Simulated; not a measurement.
# YV: magnetic states, part 2 of 4

Aim, for YV: find which magnetic order is lowest.

DFT PBE, scalar-relativistic, plane waves, PAW for the base; runs at other levels say so in their headings and inputs. Steps at another level of theory say so in their titles or inputs.

### Step 4. Start: ferromagnetic, doubled cell, with r2SCAN

File input.yaml:

```yaml
crystal:
  lattice:
    - [3.6152368082, 0.0, 0.0]
    - [0.0, 3.6152368082, 3.6164416475]
    - [0.0, 0.0, 7.2328832951]
  atoms:
    - { symbol: V, position: [1.0, 1.0, 0.0], spin: 2.0 }
    - { symbol: "Y", position: [0.5, 0.5, 1.0] }
    - { symbol: V, position: [1.0, 1.0, 0.5], spin: 2.0 }
    - { symbol: "Y", position: [0.5, 0.5, 0.5] }
basis:
  ecutwfc: 500
kpoints:
  mp_grid: { grid: [12, 12, 12] }
hamiltonian:
  xc: r2scan
scf:
  occupations: { method: gaussian, width: 0.1 }
  lower_state_search: "off"
output:
  forces: true
  stress: true
  eigenvalues: true
  populations: true
  write_density: true
  write_potential: true
  elf: true
  volumetric_format: npy
magnetization:
  spin_polarized: true
```

Started as:

```bash
$ dft run input.yaml --threads 1 --pin off --max-ram 2560MiB --backend cpu --events-out ev --progress --plain --runs-dir out
```

Log:

```text
Warning: RAYON_NUM_THREADS=1 ignored (pool sized by the plan → 1); use --threads N
Engine: dft, x86_64-unknown-linux-gnu
Pseudopotentials: kind: paw
Pseudopotential: V, paw, valence charge 13, recommended cutoff 500 eV (meta_gga), V.paw
Pseudopotential: Y, paw, valence charge 11, recommended cutoff 500 eV (meta_gga), Y.paw
Functional definition: r2SCAN
  parameter k0 = 0.174
  parameter k1 = 0.065
  parameter a1 = 4.9479
  exchange = r2scan_x(k0 = k0, k1 = k1, a1 = a1)
  correlation = r2scan_c
Crystal: 4 atoms, lattice volume = 94.533 Å³
Basis set: ecut = 500 eV, 2393 PW (Γ), exchange–correlation on 108×160×216 points (64 copies of the dense FFT grid, shifted against one another)
Bands: 32, of which v1, the nominal top of the filled ones, is band 24 counted from 1 (23 counted from 0)
Symmetry: 16 space group operations
Space group: P4/mmm (ITA 123), of the structure as read, at distance tolerance 4.6e-5 Å
Magnetic group: BNS 123.339 (UNI 999), of the structure as read, at distance tolerance 4.6e-5 Å
k-points: 301 of 1728
Non-local potential: V, projectors of the file, l = 0: 3, l = 1: 2, l = 2: 3, l = 3: 1
Non-local potential: Y, projectors of the file, l = 0: 3, l = 1: 2, l = 2: 2, l = 3: 1
PAW form: soft (Blöchl's): semilocal exchange-correlation on the pseudo side does not see the compensation charge
PAW frozen core: V, regenerated for the run's functional (the file was generated under x = pbe(κ = 0.804, μ = 0.2195149727645171), c = pbe(β = 0.06672455060314922))
PAW frozen core: Y, regenerated for the run's functional (the file was generated under x = pbe(κ = 0.804, μ = 0.2195149727645171), c = pbe(β = 0.06672455060314922))
PAW one-centre angular grid: V, 590 points (default); XC on 160 Gauss nodes
PAW one-centre angular grid: Y, 590 points (default); XC on 160 Gauss nodes
Initial density: superposition of atomic densities (chi_scale 0.1, normalization cell)
Starting moments: Σ|m| = 4 μB on 2 of 4 sites
Initial wavefunctions: pseudopotential atomic-orbital guess
Functional: x = r2scan, c = r2scan; τ floored in thin density (d = 2e-4 eV/Å³)
iter 1 solved again at ethr=1.43e-3 eV; its pass at ethr=3.10e-3 eV (dr2=6.85e-1 eV) is discarded
SCF iter   1: F=-13551.782553 eV  HF=-13551.036886 eV  |F-HF|=7.46e-1  |Δ(HF+E_count)|=         —  Δρ=2.53e-2 (↑2.53e-2 ↓1.89e-2)  dr2=6.83e-1  dr2_τ=4.34e-2  dr2_m=3.41e-1  M=6.017 μB ∫|m|=6.025 μB  β_m=1.00  ethr=1.43e-3  ⟨swp⟩=1.0  Hψ=94705  notcnv=0
preconditioner: auto → Kerker (q_TF=auto, 2.437 Å⁻¹)  [metal: Δε(μ)=0.004 eV  Ē_g=3.001 eV  σ=0.100 eV  W_gap=0.02  n_scr=18 (ndim 8)  ℏωp=15.3 eV  f_vac=0.000  D(μ)=6.71/eV (n_scr^D=68)]
spin=Collinear: Kerker preconditioning applied to the charge; magnetization (m = ρ↑ − ρ↓) channel mixes plain (no charge-response kernel on spin).
SCF iter   2: F=-13551.822309 eV  HF=-13552.100673 eV  |F-HF|=2.78e-1  |Δ(HF+E_count)|=    1.06e0  Δρ=2.68e-2 (↑2.68e-2 ↓1.04e-2)  dr2=1.17e0  dr2_τ=9.85e-3  dr2_m=2.01e-1  M=7.169 μB ∫|m|=7.187 μB  β_m=1.00  ethr=1.42e-3  ⟨swp⟩=2.8  Hψ=40841  notcnv=0  defer=4  κ⁻¹=1.0e0(r=1)
SCF iter   3: F=-13551.260127 eV  HF=-13552.380466 eV  |F-HF|=1.12e0  |Δ(HF+E_count)|=   2.80e-1  Δρ=2.46e-2 (↑2.46e-2 ↓1.22e-2)  dr2=2.03e0  dr2_τ=6.31e-3  dr2_m=4.86e-2  M=7.508 μB ∫|m|=7.540 μB  β_m=1.00  ethr=1.42e-3  ⟨swp⟩=2.1  Hψ=29101  notcnv=0  defer=248  κ⁻¹=3.9e-2(r=2)
SCF iter   4: F=-13552.390100 eV  HF=-13552.364718 eV  |F-HF|=2.54e-2  |Δ(HF+E_count)|=   1.57e-2  Δρ=1.91e-2 (↑1.91e-2 ↓3.02e-3)  dr2=3.29e-1  dr2_τ=1.88e-2  dr2_m=9.48e-2  M=7.341 μB ∫|m|=7.363 μB  β_m=0.30  ethr=1.42e-3  ⟨swp⟩=3.2  Hψ=41684  notcnv=0  defer=920  κ⁻¹=7.7e-5(r=3)
SCF iter   5: F=-13552.636939 eV  HF=-13552.498298 eV  |F-HF|=1.39e-1  |Δ(HF+E_count)|=   1.34e-1  Δρ=6.03e-3 (↑6.03e-3 ↓2.30e-3)  dr2=1.90e-2  dr2_τ=3.90e-4  dr2_m=1.25e-2  M=7.505 μB ∫|m|=7.529 μB  β_m=0.30  ethr=6.85e-4  ⟨swp⟩=2.1  Hψ=27738  notcnv=0  defer=1076  κ⁻¹=2.3e-5(r=4)
SCF iter   6: F=-13552.650857 eV  HF=-13552.578314 eV  |F-HF|=7.25e-2  |Δ(HF+E_count)|=   8.00e-2  Δρ=2.50e-3 (↑1.74e-3 ↓2.50e-3)  dr2=9.92e-4  dr2_τ=1.78e-4  dr2_m=3.41e-3  M=7.541 μB ∫|m|=7.567 μB  β_m=1.00  ethr=3.95e-5  ⟨swp⟩=2.0  Hψ=37665  notcnv=0  defer=1119  κ⁻¹=2.2e-5(r=5)
SCF iter   7: F=-13552.655566 eV  HF=-13552.627039 eV  |F-HF|=2.85e-2  |Δ(HF+E_count)|=   4.87e-2  Δρ=1.47e-3 (↑1.47e-3 ↓5.33e-4)  dr2=1.49e-3  dr2_τ=4.94e-5  dr2_m=7.67e-4  M=7.604 μB ∫|m|=7.629 μB  β_m=0.30  ethr=2.07e-6  ⟨swp⟩=2.0  Hψ=37526  notcnv=0  defer=1119  κ⁻¹=2.3e-6(r=6)
SCF iter   8: F=-13552.657357 eV  HF=-13552.642045 eV  |F-HF|=1.53e-2  |Δ(HF+E_count)|=   1.50e-2  Δρ=7.70e-4 (↑7.70e-4 ↓6.09e-4)  dr2=4.56e-4  dr2_τ=9.92e-6  dr2_m=3.61e-4  M=7.610 μB ∫|m|=7.636 μB  β_m=0.30  ethr=2.07e-6  ⟨swp⟩=2.0  Hψ=35064  notcnv=0  defer=1119  κ⁻¹=5.9e-7(r=7)
SCF iter   9: F=-13552.658204 eV  HF=-13552.650133 eV  |F-HF|=8.07e-3  |Δ(HF+E_count)|=   8.09e-3  Δρ=5.65e-4 (↑5.65e-4 ↓4.70e-4)  dr2=1.43e-4  dr2_τ=5.27e-6  dr2_m=2.18e-4  M=7.616 μB ∫|m|=7.642 μB  β_m=1.00  ethr=9.50e-7  ⟨swp⟩=2.0  Hψ=35058  notcnv=0  defer=1119  κ⁻¹=3.7e-8(r=8)
SCF iter  10: F=-13552.658907 eV  HF=-13552.655022 eV  |F-HF|=3.88e-3  |Δ(HF+E_count)|=   4.89e-3  Δρ=1.66e-4 (↑1.65e-4 ↓1.66e-4)  dr2=8.61e-6  dr2_τ=1.29e-6  dr2_m=2.14e-5  M=7.634 μB ∫|m|=7.660 μB  β_m=1.00  ethr=2.98e-7  ⟨swp⟩=2.0  Hψ=35155  notcnv=0  defer=1119  κ⁻¹=2.1e-8(r=8)
SCF iter  11: F=-13552.659098 eV  HF=-13552.657065 eV  |F-HF|=2.03e-3  |Δ(HF+E_count)|=   2.04e-3  Δρ=1.09e-4 (↑1.01e-4 ↓1.09e-4)  dr2=1.63e-5  dr2_τ=4.04e-7  dr2_m=3.96e-6  M=7.640 μB ∫|m|=7.666 μB  β_m=1.20  ethr=1.79e-8  ⟨swp⟩=2.5  Hψ=34540  notcnv=0  defer=1160
Mixer restart at iter 11: flushing history
spin-set hold released at iteration 11 (settled: charge residual and site-moment steps within their bounds): the magnetisation degrees of freedom join the quasi-Newton model from the next iteration; the mixer history was flushed
SCF iter  12: F=-13552.659187 eV  HF=-13552.658107 eV  |F-HF|=1.08e-3  |Δ(HF+E_count)|=   1.04e-3  Δρ=8.53e-5 (↑8.53e-5 ↓6.86e-5)  dr2=1.17e-5  dr2_τ=2.88e-7  dr2_m=2.93e-6  M=7.642 μB ∫|m|=7.669 μB  β_m=1.20  ethr=1.79e-8  ⟨swp⟩=2.1  Hψ=32838  notcnv=0  defer=1161  κ⁻¹=1.0e0(r=1)
SCF iter  13: F=-13552.659217 eV  HF=-13552.658501 eV  |F-HF|=7.16e-4  |Δ(HF+E_count)|=   3.94e-4  Δρ=7.33e-5 (↑7.33e-5 ↓4.78e-5)  dr2=1.12e-5  dr2_τ=1.78e-7  dr2_m=1.01e-6  M=7.643 μB ∫|m|=7.669 μB  β_m=1.20  ethr=1.79e-8  ⟨swp⟩=2.0  Hψ=32635  notcnv=0  defer=1161  κ⁻¹=3.6e-2(r=2)
SCF iter  14: F=-13552.659254 eV  HF=-13552.658945 eV  |F-HF|=3.09e-4  |Δ(HF+E_count)|=   4.45e-4  Δρ=6.01e-5 (↑6.01e-5 ↓4.41e-5)  dr2=6.89e-6  dr2_τ=1.19e-7  dr2_m=4.25e-7  M=7.643 μB ∫|m|=7.670 μB  β_m=1.20  ethr=1.79e-8  ⟨swp⟩=2.0  Hψ=32641  notcnv=0  defer=1161  κ⁻¹=1.7e-2(r=3)
SCF iter  15: F=-13552.659284 eV  HF=-13552.659263 eV  |F-HF|=2.10e-5  |Δ(HF+E_count)|=   3.18e-4  Δρ=3.36e-5 (↑2.94e-5 ↓3.36e-5)  dr2=1.27e-6  dr2_τ=5.13e-8  dr2_m=1.04e-8  M=7.643 μB ∫|m|=7.670 μB  β_m=1.20  ethr=1.44e-8  ⟨swp⟩=2.3  Hψ=33358  notcnv=0  defer=1161  κ⁻¹=3.5e-3(r=4)
SCF iter  16: F=-13552.659281 eV  HF=-13552.659231 eV  |F-HF|=4.98e-5  |Δ(HF+E_count)|=   3.17e-5  Δρ=1.04e-5 (↑6.55e-6 ↓1.04e-5)  dr2=9.09e-8  dr2_τ=4.96e-9  dr2_m=2.27e-8  M=7.643 μB ∫|m|=7.669 μB  β_m=1.20  ethr=2.08e-10  ⟨swp⟩=9.4  Hψ=123644  notcnv=0  κ⁻¹=9.4e-4(r=5)
SCF iter  17: F=-13552.659285 eV  HF=-13552.659277 eV  |F-HF|=7.19e-6  |Δ(HF+E_count)|=   4.59e-5  Δρ=5.77e-6 (↑5.77e-6 ↓4.06e-6)  dr2=2.40e-8  dr2_τ=1.87e-9  dr2_m=4.59e-9  M=7.643 μB ∫|m|=7.669 μB  β_m=1.20  ethr=1.89e-10  ⟨swp⟩=9.2  Hψ=126774  notcnv=0  κ⁻¹=5.0e-4(r=6)
SCF iter  18: F=-13552.659285 eV  HF=-13552.659283 eV  |F-HF|=1.71e-6  |Δ(HF+E_count)|=   5.99e-6  Δρ=5.60e-6 (↑5.60e-6 ↓3.20e-6)  dr2=2.24e-8  dr2_τ=1.02e-9  dr2_m=3.40e-9  M=7.643 μB ∫|m|=7.669 μB  β_m=1.20  ethr=5.00e-11  ⟨swp⟩=8.3  Hψ=104765  notcnv=0  κ⁻¹=5.7e-5(r=7)
SCF iter  19: F=-13552.659285 eV  HF=-13552.659285 eV  |F-HF|=2.76e-7  |Δ(HF+E_count)|=   1.60e-6  Δρ=1.74e-6 (↑1.74e-6 ↓1.20e-6)  dr2=3.30e-9  dr2_τ=1.07e-10  dr2_m=1.68e-10  M=7.643 μB ∫|m|=7.669 μB  β_m=1.20  ethr=4.66e-11  ⟨swp⟩=8.1  Hψ=101645  notcnv=0  κ⁻¹=2.1e-5(r=8)
SCF iter  20: F=-13552.659285 eV  HF=-13552.659285 eV  |F-HF|=5.35e-8  |Δ(HF+E_count)|=   2.47e-7  Δρ=7.00e-7 (↑7.00e-7 ↓5.55e-7)  dr2=7.58e-10  dr2_τ=2.75e-11  dr2_m=4.22e-11  M=7.643 μB ∫|m|=7.669 μB  ethr=6.88e-12  ⟨swp⟩=6.6  Hψ=87648  notcnv=0
SCF 1 converged in 20 iterations: F = -13552.659285 eV  dr2 = 7.58e-10
this state was not tested for a lower state beside it, because the mixer in use, unlike msr1, does not test its closes by its own steps (another_mixer; see scf.mixing.algorithm and scf.lower_state_search)
SCF converged after 20 iterations
Magnetization: 7.6430 μB (27.8215 up, 20.1785 down)
Absolute magnetization: 7.6690 μB (∫|ρ↑−ρ↓|, with the PAW one-centre terms)
Spin contamination: 0.0942 ħ² per cell (⟨S²⟩ above its minimum at these occupations)
Per-site moments (μB) at R_I (Å): [(2.863135968482945, 1.2916343394869318), (0.25085534666905906, 1.2916343394869318), (2.8631359684829447, 1.2916343394869318), (0.25085534666905895, 1.2916343394869318)]
Free energy (F): -13552.659285 eV
Harris-Foulkes:  -13552.659285 eV  (|F-HF|=5.35e-8)
Internal energy: -13552.645960 eV  (E = F + TS)
E sigma→0 (E₀):  -13552.652623 eV
Entropy (-TS):   -0.013325 eV (-3.331 meV/atom)
Fermi energy:    11.004370 eV
--- Per-component energies (eV) ---
  E_band       = -666.131625
  E_kinetic    = 1278.258888
  E_local      = -3595.179375  (includes V_loc(G=0)·N_el)
  E_nonlocal   = 20.533099
  E_hartree    = 1454.758332
  E_xc         = -586.032645
  E_vxc        = -809.324570  (∫ρ·V_xc dr)
  E_paw        = -7933.771916  (= ΣΔE_a)
  E_vpaw       = -519.731491  (= ΣTr[D̂ρ^β])
  E_aug_tail   = 0.000371  (compensation charges beyond the density's cutoff)
  E_vtau       = 49.794170  (kinetic-family band-sum trace: ∫τ·v_τ [+ j·A + Jᵃ·Aᵃ] dr)
  E_ewald      = -4190.373246
  E_core_change = -0.839469  (= ΣΔE_core)
  E_smearing   = -0.013325  (= −TS)
  E_closure    = 0.000000  (closes the sum)
  Σ components = -13552.659285   (vs F -13552.659285, Δ=0.00e0)
--- Forces (eV/Å), atoms counted from 1 ---
  atom   1  V      0.00000000     0.00000000    -0.00000000
  atom   2  Y      0.00000000     0.00000000    -0.00000000
  atom   3  V      0.00000000    -0.00000000    -0.00000000
  atom   4  Y      0.00000000     0.00000000     0.00000000
  max |Σ_I F_I| component: 4.99e-28 eV/Å
--- Stress (GPa, compression-positive) ---
        1.692501      -0.000000      -0.000000
       -0.000000       1.687889      -0.000000
       -0.000000      -0.000000       1.666801
  P = ⅓ Tr σ = 1.6824 GPa (16.824 kbar)
--- Band table (eV; the first three rows and the last of 602) ---
  k-point 0 ↑: bands = ["-56.2110", "-56.2085", "-32.5399", "-32.4959", "-29.0038", "-29.0037", "-28.9831", "-28.9831", "-28.9822", "-28.9777", "-12.0594", "-12.0588", "-11.7873", "-11.7872", "-11.7868", "-11.7298", "4.9080", "7.8711", "8.3839", "9.0698", "9.0703", "9.6518", "9.6519", "10.4779", "10.4783", "10.4796", "11.5755", "11.5770", "12.4388", "12.5479", "13.8600", "13.9476"]
  k-point 1 ↑: bands = ["-56.2109", "-56.2085", "-32.5393", "-32.4968", "-29.0034", "-29.0031", "-28.9835", "-28.9832", "-28.9821", "-28.9778", "-12.0560", "-12.0546", "-11.7932", "-11.7917", "-11.7865", "-11.7310", "4.9647", "7.8883", "8.3935", "9.0969", "9.0976", "9.6656", "9.6846", "10.4648", "10.4706", "10.4943", "11.4117", "11.4479", "12.5562", "12.6012", "13.8576", "13.9137"]
  k-point 2 ↑: bands = ["-56.2108", "-56.2087", "-32.5374", "-32.4994", "-29.0024", "-29.0015", "-28.9845", "-28.9836", "-28.9819", "-28.9780", "-12.0463", "-12.0414", "-11.8109", "-11.8058", "-11.7841", "-11.7343", "5.1322", "7.8957", "8.4483", "9.1756", "9.1759", "9.7060", "9.7800", "10.4232", "10.4476", "10.5346", "11.0642", "11.1745", "12.6731", "12.7957", "13.8196", "13.8214"]
  k-point 300 ↓: bands = ["-53.0963", "-53.0963", "-32.3390", "-32.3389", "-25.8410", "-25.8407", "-25.8405", "-25.8405", "-25.8109", "-25.8105", "-11.8844", "-11.8842", "-11.8842", "-11.8836", "-11.5492", "-11.5490", "9.2734", "9.2746", "10.2041", "10.2043", "12.5030", "12.5038", "12.5060", "12.5061", "12.6955", "12.6983", "12.6985", "12.7011", "14.4759", "14.4772", "14.5156", "14.5174"]
--- Löwdin populations: 4 sites ---
  site symbol       q [e]    m [muB]
     0      V     12.5968     3.1555
     1      Y     11.1618     0.5192
     2      V     12.5968     3.1555
     3      Y     11.1618     0.5192
  spilling = 0.010060 (of n_electrons = 48.000000)
```

Run time: 4.4 min. Hardware: 1 thread of Intel Xeon 6975P-C (Granite Rapids), shared host; peak memory 1.7 GiB.

Per atom:

```csv
atom,moment in the atom's sphere (μB),Löwdin electrons
V1,2.86,12.60
Y2,0.25,11.16
V3,2.86,12.60
Y4,0.25,11.16
```

The Löwdin counts miss 0.48 of the 48 electrons, which the atomic orbitals do not span, so they are no charges.

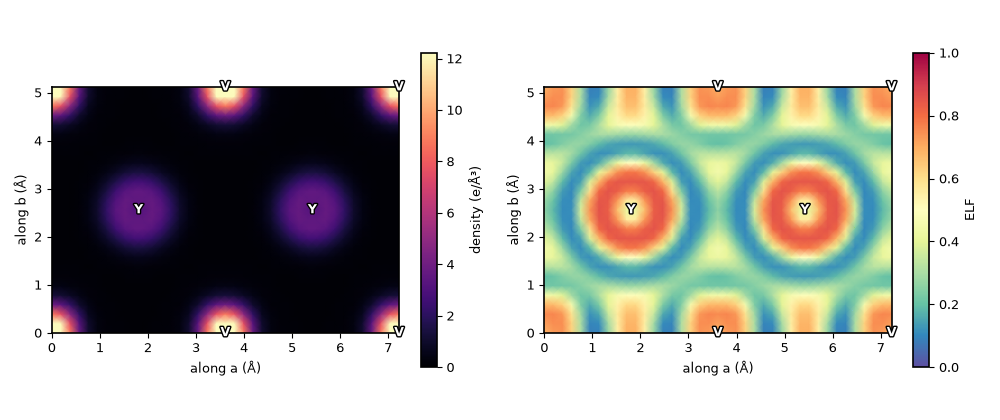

Density (left) and ELF (right) in a lattice plane of the grid's cell (edges 3.62 and 5.11 Å, at 0.500 of the third edge), which holds V and Y. Only atoms in the plane are labelled; the density scale stops at 12.22 e/Å³. Both are smooth fields of the valence electrons: close to the nuclei they are not physical.

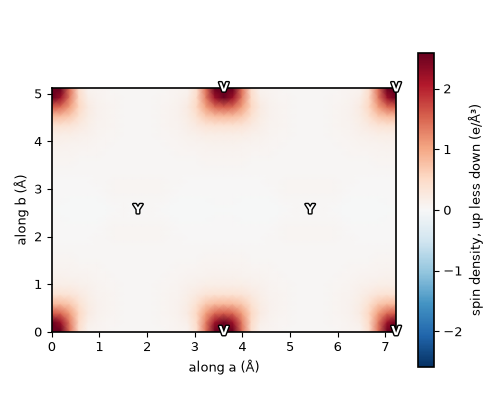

Spin density in a lattice plane of the grid's cell (edges 3.62 and 5.11 Å, at 0.500 of the third edge), which holds V and Y.

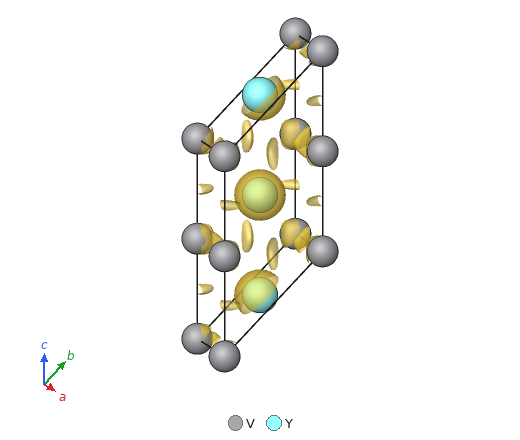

Surface of ELF = 0.65, drawn in one cell.

Maxima of ELF outside the ion cores: 0.71 between the atoms, 1.8 Å from V.

This run gives -3388.1632 eV/atom at zero smearing, pressure 1.68 GPa and no gap on the mesh. Site moments in spheres: V +2.86 (×2), Y +0.25 (×2) μB; cell moment 7.64 μB. The log warns that the state wasn't tested for a lower one.

(Part 2 of 4 ends here.)
